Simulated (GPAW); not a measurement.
# Near-edge structure at the Mo L₃ edge of MoRh (P-6m2)

What does one-electron theory with a core hole give for the Mo L₃ edge of MoRh (P-6m2)?

Calculated with GPAW 26.7.0; X-ray absorption from dipole matrix elements to empty bands, plane-wave PAW LDA.

### 1. Starting point

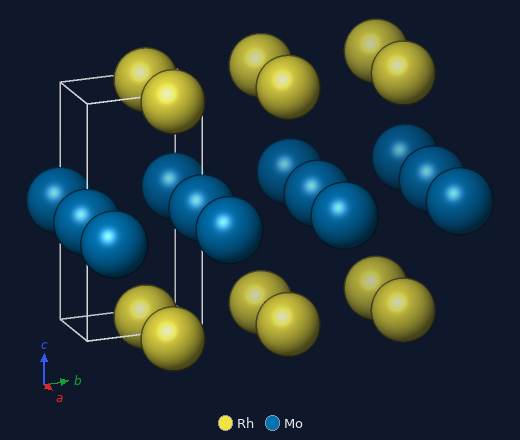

The cell as given, slightly off an axis (rhodium yellow, molybdenum blue). 2×3×1 cells are drawn. Some periodic images of atoms are drawn too.

Structure file:

```cif
data_structure
_symmetry_space_group_name_H-M 'P 1'
_symmetry_Int_Tables_number 1
_cell_length_a 2.7954
_cell_length_b 2.7954
_cell_length_c 4.4374
_cell_angle_alpha 90.000
_cell_angle_beta 90.000
_cell_angle_gamma 120.000
_cell_volume 30.03
loop_
_atom_site_label
_atom_site_type_symbol
_atom_site_fract_x
_atom_site_fract_y
_atom_site_fract_z
_atom_site_occupancy
Rh1 Rh 0.33333 0.66667 0.00000 1
Mo2 Mo 0.00000 0.00000 0.50000 1
```

### 2. Ground state of the crystal

The ground state comes first: it tells whether the system has a gap, which decides how the excited electron is treated.

Contents of scf.py:

```python
import numpy as np
from ase import Atoms
from ase.parallel import parprint, paropen
from gpaw import GPAW, PW, FermiDirac, Mixer, MixerDif, setup_paths
from gpaw.test import gen
setup_paths.insert(0, '.')
gen('Mo', name='nch2p', xcname='LDA', corehole=(2, 1, 0), write_xml=True)
from gpaw.mpi import world
world.barrier()

atoms = Atoms('RhMo',
    cell=[[2.79543276, 0, 0],
     [-1.39771638, 2.42091578, 0],
     [0, 0, 4.437367]],
    scaled_positions=[[0.33333333, 0.66666667, 0],
     [0, 0, 0.5]],
    pbc=True)
atoms.calc = calc = GPAW(legacy_gpaw=True, mode=PW(430, force_complex_dtype=True), xc='LDA', setups={1: 'nch2p'},
    kpts={'size': (10, 10, 6), 'gamma': True}, occupations=FermiDirac(0.05),
    charge=0, mixer=Mixer(0.1, 5, 50), maxiter=150,
    convergence={'density': 0.0001, 'eigenstates': 1e-6}, txt='scf.txt')
energy = atoms.get_potential_energy() + calc.get_reference_energy()
ef = calc.get_fermi_level()
out = dict(energy=energy, fermi=ef, forces=atoms.get_forces().tolist())
parprint(f'all-electron energy {energy:.4f} eV, Fermi level {ef:.4f} eV')
ev = np.array([[calc.get_eigenvalues(k, s) for k in range(len(calc.get_ibz_k_points()))] for s in range(calc.get_number_of_spins())])
out['homo'], out['lumo'], out['counts'] = ev[ev < ef].max(), ev[ev > ef].min(), sorted(set((ev < ef).sum((0, 2)).tolist()))
out['filled'] = (ev[:, 0] < ef).sum(1).tolist()
import json
with paropen('out.json', 'w') as f:
    json.dump(out, f)
```

Launch:

```
> OMP_NUM_THREADS=1 mpirun -n 4 gpaw python scf.py
```

Numbers of over 12 decimals in the logs are rounded to 6 here.

The program printed:

```text
Input parameters:
  convergence: {density: 0.0001,
                eigenstates: 1e-06}
  kpts: {gamma: True,
         size: (10, 10, 6)}
  maxiter: 150
  mixer: {backend: pulay,
          beta: 0.1,
          method: separate,
          nmaxold: 5,
          weight: 50}
  mode: {ecut: 430.0,
         force_complex_dtype: True,
         name: pw}
  occupations: {fixmagmom: False,
                name: fermi-dirac,
                width: 0.05}
  setups: {1: nch2p}

Initialize ...

[... PAW data sets ...]

Reference energy: -240028.943271  # eV

Spin-paired calculation

[... convergence settings ...]
Symmetries present (total): 4
  [... symmetry matrices ...]

600 k-points: 10 x 10 x 6 Monkhorst-Pack grid + [1/20,1/20,1/12]
124 k-points in the irreducible part of the Brillouin zone
       k-points in crystal coordinates                weights
   0:     0.00000000    0.00000000    0.00000000          1/600
   1:     0.00000000    0.00000000    0.16666667          2/600
   2:     0.00000000    0.00000000    0.33333333          2/600
   3:     0.00000000    0.00000000    0.50000000          1/600
   4:     0.00000000    0.10000000    0.00000000          2/600
   5:     0.00000000    0.10000000    0.16666667          4/600
   6:     0.00000000    0.10000000    0.33333333          4/600
   7:     0.00000000    0.10000000    0.50000000          2/600
   8:     0.00000000    0.20000000    0.00000000          2/600
   9:     0.00000000    0.20000000    0.16666667          4/600
          ...
 123:     0.50000000    0.50000000    0.50000000          2/600

Wave functions: Plane wave expansion
  Cutoff energy: 430.000 eV
  Number of coefficients (min, max): 598, 640
  Pulay-stress correction: 0.000000 eV/Ang^3 (de/decut=0.000000)
  Using FFTW library
  Wavefunction extrapolation:
    Improved wavefunction reuse through dual PAW basis

Occupation numbers: Fermi-Dirac:
  width: 0.0500  # eV

Eigensolver
   Davidson(niter=2)

Densities:
  Coarse grid: 14*14*24 grid
  Fine grid: 28*28*48 grid
  Total Charge: 0.000000

Density mixing:
  Method: separate
  Backend: pulay
  Linear mixing parameter: 0.1
  old densities: 5
  Width of damping distribution: 1.1
  Damping of long wavelength oscillations: 50

[... Hamiltonian set-up ...]
Number of atoms: 2
Number of atomic orbitals: 25
Number of bands in calculation: 22
Number of valence electrons: 29
Bands to converge: occupied

... initialized

Initializing position-dependent things.

Density initialized from atomic densities
Creating initial wave functions:
  22 bands from LCAO basis set

       Mo
        Rh

Atomic positions and initial magnetic moments

Positions:
   0 Rh    -0.000000    1.613944    0.000000    ( 0.0000,  0.0000,  0.0000)
   1 Mo     0.000000    0.000000    2.218684    ( 0.0000,  0.0000,  0.0000)

Unit cell:
           periodic     x           y           z      points  spacing
  1. axis:    yes    2.795433    0.000000    0.000000    14     0.1729
  2. axis:    yes   -1.397716    2.420916    0.000000    14     0.1729
  3. axis:    yes    0.000000    0.000000    4.437367    24     0.1849

  Lengths:   2.795433   2.795433   4.437367
  Angles:   90.000000  90.000000 120.000000

Effective grid spacing dv^(1/3) = 0.1855

iter:   1   -23.049899
iter:   2   -22.471661   -1.02  -1.25
iter:   3   -21.408510   -0.95  -1.32
iter:   4   -21.403299   -2.70  -1.97
iter:   5   -21.481065   -2.19  -2.01
iter:   6   -21.382431   -2.17  -1.86
iter:   7   -21.392333   -2.93  -2.59
iter:   8   -21.382075c  -2.89  -2.41
iter:   9   -21.380895c  -4.43  -2.98
iter:  10   -21.380887c  -5.69  -3.53
iter:  11   -21.380911c  -5.94  -3.57
iter:  12   -21.380880c  -6.02c -3.59
iter:  13   -21.380865c  -6.59c -3.82
iter:  14   -21.380850c  -6.60c -4.10c

Converged after 14 iterations.

Dipole moment: (-2.848931, 1.644831, -0.000000) |e|*Ang

Energy contributions relative to reference atoms: (reference = -240028.943271)

Kinetic:        -23.967139
Potential:      +14.938925
External:        +0.000000
XC:             -12.023493
Entropy (-ST):   -0.022725
Local:           -0.317780
SIC:             +0.000000
--------------------------
Free energy:    -21.392213
Extrapolated:   -21.380850

Showing only first 2 kpts
 Kpt  Band  Eigenvalues  Occupancy
  0    12     10.52236    2.00000
  0    13     10.52236    2.00000
  0    14     11.44646    1.99987
  0    15     11.44647    1.99987

  1    12     10.39697    2.00000
  1    13     10.39698    2.00000
  1    14     11.68708    1.98436
  1    15     11.68709    1.98436

Fermi level: 11.92924

No gap
No difference between direct/indirect transitions

Forces in eV/Ang:
  0 Rh    0.00000   -0.00000    0.00000
  1 Mo    0.00000    0.00000    0.00000
Scalar-relativistic atomic LDA calculation for Mo (Molybdenum, Z=42)
Core hole in 2p state (2p occupation: 6.0)
750 radial gridpoints.
|------------------------------------------------|
|------------------------------------------------|
[... the atom generator's iteration count ...]

Energy contributions:
-------------------------
Kinetic:    +4165.433536
XC:          -119.190488
Potential:  -8089.396636
-------------------------
Total:      -4043.153588

state      eigenvalue         ekin         rmax
-----------------------------------------------
1s^2.0 :  -726.903549   921.819729        0.023
2s^2.0 :  -102.713558   186.491318        0.130
2p^6.0 :   -91.946581   179.776363        0.104
3s^2.0 :   -17.462235    49.159395        0.384
3p^6.0 :   -13.925054    45.538697        0.377
3d^10.0:    -8.133190    40.156221        0.322
4s^2.0 :    -2.366080    11.169755        0.987
4p^6.0 :    -1.418343     8.974676        1.069
4d^5.0 :    -0.144545     3.941302        1.389
5s^1.0 :    -0.158732     1.146001        2.925
5p^0.0 :    -0.042684     0.511028        4.040
-----------------------------------------------
(units: Bohr and Hartree)

Generating PAW setup
Kinetic energy of the core from tauc = 4148.175022423138
Cutoffs:
rc(s)=2.340
rc(p)=2.450
rc(d)=2.450
rc(vbar)=2.340
rc(comp)=2.270
rc(nct)=2.450

Kinetic energy of the core states: 4068.393457
Charge: 0.0
Core electrons: 28.0
Valence electrons: 14.0
Pseudo-core charge: 0.000408
Shape function alpha=1.941
Pseudo-electron charge 7.312429
state    eigenvalue         norm
--------------------------------
4s(2) :    -2.366080     0.495578
5s(1) :    -0.158732     0.977403
4p(6) :    -1.418343     0.336432
5p(0) :    -0.042684     0.983393
4d(5) :    -0.144545     0.664974
*d    :     0.855455
--------------------------------

Diagonalizing with gridspacing h=0.050

state   all-electron     PAW
-------------------------------
4s:      -2.366080    -2.366752
4p:      -1.418343    -1.419647
4d:      -0.144545    -0.146057
*f:                    0.066505
-------------------------------
all-electron energy -240050.3241 eV, Fermi level 11.9292 eV
```

Run time: 9.3 s. Hardware: 4 MPI ranks of AMD EPYC 9R14 (Zen 4), shared host; peak memory 0.18 GiB.

The mesh shows no gap, so the system is treated as a metal and the core electron is put at the Fermi level (neutral cell).

### 3. Spectrum without a core hole, Mo atom 2

Without a hole the spectrum is the empty density of states of the right symmetry on the absorber, weighted by matrix elements. It needs only the small cell and serves as the baseline. The data set with a hole of occupation 0 only carries the core orbital.

The absorber has 6 Rh at 2.74 Å and 6 Mo at 2.80 Å (anticuboctahedral, as in hcp, site symmetry -6m2).

Contents of xas.py:

```python
import numpy as np
from ase import Atoms
from ase.parallel import parprint, paropen
from gpaw import GPAW, PW, FermiDirac, Mixer, MixerDif, setup_paths
from gpaw.test import gen
setup_paths.insert(0, '.')
gen('Mo', name='nch2p', xcname='LDA', corehole=(2, 1, 0), write_xml=True)
from gpaw.mpi import world
world.barrier()

atoms = Atoms('RhMo',
    cell=[[2.79543276, 0, 0],
     [-1.39771638, 2.42091578, 0],
     [0, 0, 4.437367]],
    scaled_positions=[[0.33333333, 0.66666667, 0],
     [0, 0, 0.5]],
    pbc=True)
atoms.calc = calc = GPAW(legacy_gpaw=True, mode=PW(430, force_complex_dtype=True), xc='LDA', setups={1: 'nch2p'},
    kpts={'size': (14, 14, 8), 'gamma': True}, occupations=FermiDirac(0.1),
    charge=0, mixer=Mixer(0.1, 5, 50), maxiter=150,
    convergence={'density': 0.0001, 'eigenstates': 1e-6}, txt='scf.txt')
energy = atoms.get_potential_energy() + calc.get_reference_energy()
ef = calc.get_fermi_level()
out = dict(energy=energy, fermi=ef, forces=atoms.get_forces().tolist())
parprint(f'all-electron energy {energy:.4f} eV, Fermi level {ef:.4f} eV')
ev = np.array([[calc.get_eigenvalues(k, s) for k in range(len(calc.get_ibz_k_points()))] for s in range(calc.get_number_of_spins())])
out['homo'], out['lumo'], out['counts'] = ev[ev < ef].max(), ev[ev > ef].min(), sorted(set((ev < ef).sum((0, 2)).tolist()))
out['filled'] = (ev[:, 0] < ef).sum(1).tolist()

from ase.units import Ha
from gpaw.xas import dipole_matrix_elements
nb = int(calc.get_number_of_electrons() / 2) + 31
top = nb
nscf = calc.fixed_density(kpts={'size': (8, 8, 4), 'gamma': True},
    convergence={'eigenstates': 1.0}, txt='nscf.txt')
nscf.diagonalize_full_hamiltonian(nbands=nb)
cell = atoms.cell.array
ops = [cell.T @ U.T @ np.linalg.inv(cell.T) for U in nscf.wfs.kd.symmetry.op_scc]
E = np.arange(-25, 34, 0.1)
fwhm = np.interp(E, [4, 25], [1.78, 3.5])
Y, X, zero, highest = 0, 0, 1e9, 1e9
for spin in range(nscf.get_number_of_spins()):
    wfs = nscf.wfs
    mine = wfs.bd.get_slice()  # this rank's bands
    A = dipole_matrix_elements(wfs.setups[1])
    eps = np.zeros((wfs.kd.nibzkpts, nb))
    d = np.zeros((3, A.shape[1], wfs.kd.nibzkpts, nb), complex)
    for kpt in wfs.kpt_u:
        if kpt.s == spin and 1 in kpt.P_ani:
            eps[kpt.k, mine] = kpt.eps_n * Ha
            d[:, :, kpt.k, mine] = (kpt.weight * wfs.nspins / 2) ** 0.5 * np.inner(A, kpt.P_ani[1])
    world.sum(eps)
    world.sum(d)
    T = np.einsum('amkn,bmkn->abkn', d, d.conj()).real
    T = sum(np.einsum('ai,ijkn,bj->abkn', R, T, R) for R in ops) / len(ops)
    empty = eps > ef
    zero, highest = min(zero, eps[empty].min()), min(highest, eps[:, top - 1].min())
    lines = [(eps, T, empty)] if spin == 0 else lines + [(eps, T, empty)]
for eps, T, empty in lines:
    f = np.einsum('aakn->akn', T).reshape(3, -1)
    x = eps.ravel() - zero
    w = np.interp(x, E, fwhm) / 2.35482
    g = np.exp(-0.5 * ((E[:, None] - x) / w) ** 2) / (w * (2 * np.pi) ** 0.5)
    Y = Y + (f * empty.ravel()) @ g.T
    X = X + (f * ~empty.ravel()) @ g.T
out.update(E=E.round(2).tolist(), xas=Y.tolist(), xes=X.tolist(), zero=zero, valid=highest - zero, nk=len(eps), nb=nb)
for i in range(0, len(E), 10):
    parprint(f'{E[i]:7.2f}', *(f'{v:10.3e}' for v in Y[:, i]))
import json
with paropen('out.json', 'w') as f:
    json.dump(out, f)
```

Launch:

```
> OMP_NUM_THREADS=1 mpirun -n 4 gpaw python xas.py
```

The program printed:

```text
Input parameters:
  convergence: {density: 0.0001,
                eigenstates: 1e-06}
  kpts: {gamma: True,
         size: (14, 14, 8)}
  maxiter: 150
  mixer: {backend: pulay,
          beta: 0.1,
          method: separate,
          nmaxold: 5,
          weight: 50}
  mode: {ecut: 430.0,
         force_complex_dtype: True,
         name: pw}
  occupations: {fixmagmom: False,
                name: fermi-dirac,
[...]
*d    :     0.855455
--------------------------------

Diagonalizing with gridspacing h=0.050

state   all-electron     PAW
-------------------------------
4s:      -2.366080    -2.366752
4p:      -1.418343    -1.419647
4d:      -0.144545    -0.146057
*f:                    0.066505
-------------------------------
all-electron energy -240050.3533 eV, Fermi level 11.9099 eV
[...]
32.00  6.832e-06  6.832e-06  7.125e-06
  33.00  6.636e-06  6.636e-06  7.042e-06
[key lines of the parts left out:]
Converged after 18 iterations.
Dipole moment: (-2.850475, 1.645723, -0.000000) |e|*Ang
Free energy:    -21.440554
Fermi level: 11.90994
```

The job ended after 22 s (4 MPI ranks; peak memory 0.25 GiB; 87 s of CPU time).

The Mo L₃ spectrum, Mo atom 2, no core hole (energy from the lowest empty level; intensity scaled to a mean of 1 over the first 20 eV; polarised curves are means over the symmetry-equivalent atoms):

```csv
E (eV),isotropic,ε ⊥ c,ε ∥ c
-2.0,0.01,0.01,0.01
-0.5,0.51,0.50,0.53
1.0,2.42,2.32,2.61
2.5,3.15,2.91,3.64
4.0,1.41,1.63,0.98
5.5,0.81,0.88,0.67
7.0,0.47,0.46,0.48
8.5,0.31,0.29,0.34
10.0,0.55,0.52,0.61
11.5,0.64,0.63,0.66
13.0,0.63,0.62,0.65
14.5,0.73,0.73,0.73
16.0,0.77,0.80,0.72
17.5,0.67,0.68,0.66
19.0,0.54,0.54,0.54
20.5,0.43,0.44,0.42
22.0,0.42,0.42,0.42
23.5,0.46,0.45,0.49
25.0,0.53,0.52,0.54
26.5,0.57,0.58,0.56
28.0,0.59,0.61,0.56
29.5,0.56,0.57,0.55
31.0,0.47,0.46,0.48
```

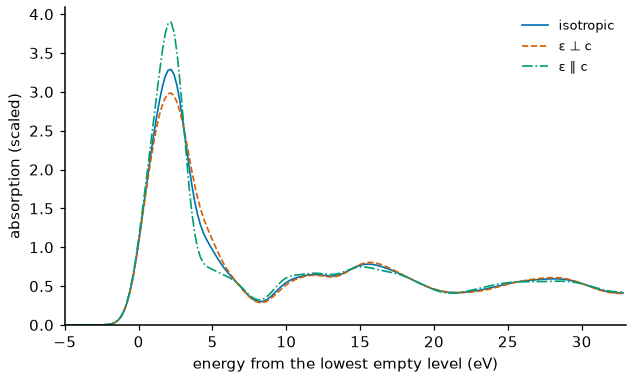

The Mo L₃ edge, Mo atom 2, no core hole: main maxima at 2.2, 15.6 and 28.2 eV.

Main maxima below 30 eV (height): 2.2 eV (3.29), 15.6 eV (0.78) and 28.2 eV (0.59). At an L edge the dipole rule selects empty d (and weakly s) states on the absorber, and the strong line at the onset measures the empty part of its d band.

The same matrix elements for filled bands give the Mo L₃ emission of Mo atom 2 (ground-state approximation; energy from the lowest empty level, largest value 1):

```csv
E (eV),emission
-24.0,0.00
-22.5,0.00
-21.0,0.00
-19.5,0.00
-18.0,0.00
-16.5,0.00
-15.0,0.00
-13.5,0.00
-12.0,0.00
-10.5,0.00
-9.0,0.00
-7.5,0.00
-6.0,0.10
-4.5,0.47
-3.0,0.65
-1.5,0.97
0.0,0.54
1.5,0.02
3.0,0.00
```

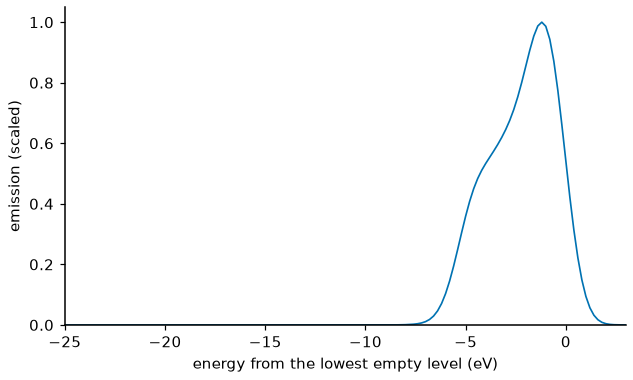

X-ray emission from the filled bands.

Emission maxima: -1.2 eV (1.00).

### 4. Supercell without a hole, the energy reference

The photon energy needs a difference of total energies, so the cell and mesh of the coming hole run are first run without a hole.

scf.py, as its differences from that of step 2:

```diff
@@ -10,11 +10,25 @@
 
-atoms = Atoms('RhMo',
-    cell=[[2.79543276, 0, 0],
-     [-1.39771638, 2.42091578, 0],
-     [0, 0, 4.437367]],
-    scaled_positions=[[0.33333333, 0.66666667, 0],
-     [0, 0, 0.5]],
+atoms = Atoms('Rh8Mo8',
+    cell=[[-4.19314913, 2.42091578, 4.437367],
+     [4.19314913, -2.42091578, 4.437367],
+     [2.79543276, 4.84183156, -4.437367]],
+    scaled_positions=[[0.20833333, 0.04166667, 0.25],
+     [0.70833333, 0.54166667, 0.25],
+     [0.08333333, 0.41666667, 0.5],
+     [0.58333333, 0.91666667, 0.5],
+     [0.45833333, 0.29166667, 0.75],
+     [0.95833333, 0.79166667, 0.75],
+     [0.83333333, 0.16666667, 0],
+     [0.33333333, 0.66666667, 0],
+     [0.25, 0.25, 0],
+     [0.75, 0.75, 0],
+     [0.125, 0.625, 0.25],
+     [0.625, 0.125, 0.25],
+     [0.5, 0.5, 0.5],
+     [0, 0, 0.5],
+     [0.875, 0.375, 0.75],
+     [0.375, 0.875, 0.75]],
     pbc=True)
-atoms.calc = calc = GPAW(legacy_gpaw=True, mode=PW(430, force_complex_dtype=True), xc='LDA', setups={1: 'nch2p'},
-    kpts={'size': (10, 10, 6), 'gamma': True}, occupations=FermiDirac(0.05),
+atoms.calc = calc = GPAW(legacy_gpaw=True, mode=PW(430, force_complex_dtype=True), xc='LDA', setups={8: 'nch2p'},
+    kpts={'size': (3, 3, 3), 'gamma': True}, occupations=FermiDirac(0.1),
     charge=0, mixer=Mixer(0.1, 5, 50), maxiter=150,
```

Launch:

```
> OMP_NUM_THREADS=1 mpirun -n 4 gpaw python scf.py
```

The program printed:

```text
Input parameters:
  convergence: {density: 0.0001,
                eigenstates: 1e-06}
  kpts: {gamma: True,
         size: (3, 3, 3)}
  maxiter: 150
  mixer: {backend: pulay,
          beta: 0.1,
          method: separate,
          nmaxold: 5,
          weight: 50}
  mode: {ecut: 430.0,
         force_complex_dtype: True,
         name: pw}
  occupations: {fixmagmom: False,
                name: fermi-dirac,
[...]
5s(1) :    -0.158732     0.977403
4p(6) :    -1.418343     0.336432
5p(0) :    -0.042684     0.983393
4d(5) :    -0.144545     0.664974
*d    :     0.855455
--------------------------------

Diagonalizing with gridspacing h=0.050

state   all-electron     PAW
-------------------------------
4s:      -2.366080    -2.366752
4p:      -1.418343    -1.419647
4d:      -0.144545    -0.146057
*f:                    0.066505
-------------------------------
all-electron energy -1920402.6901 eV, Fermi level 11.9447 eV
[key lines of the parts left out:]
Converged after 17 iterations.
Dipole moment: (-0.690991, 0.398944, -0.000000) |e|*Ang
Free energy:   -171.425863
Fermi level: 11.94470
```

Run time: 65 s. Hardware: 4 MPI ranks; peak memory 0.42 GiB.

Reference energy: -1920402.690 eV with the cores included.

(Part 1 of 3 ends here.)

[Banner, clock and machine lines of the logs are left out without a mark of their own.]

[Logs are printed without paths, hosts, clocks, repeated set-up lines and the standing remarks that a program may print on its own settings, such as how far it seeks lower states.]

[Hosts, paths, dates, database ids (printed as entryN), source tags and the programs' standing remarks are cut or masked in the printed files.]

[Lists of maxima count a maximum above −3 eV only where it reaches 4 % of the highest in the window and stands out from its surroundings by 2 % of it (1.5 % where it reaches 55 %); shoulders and weaker maxima are passed over, and of the rest the first, up to two pre-edge ones and the few strongest are named.]
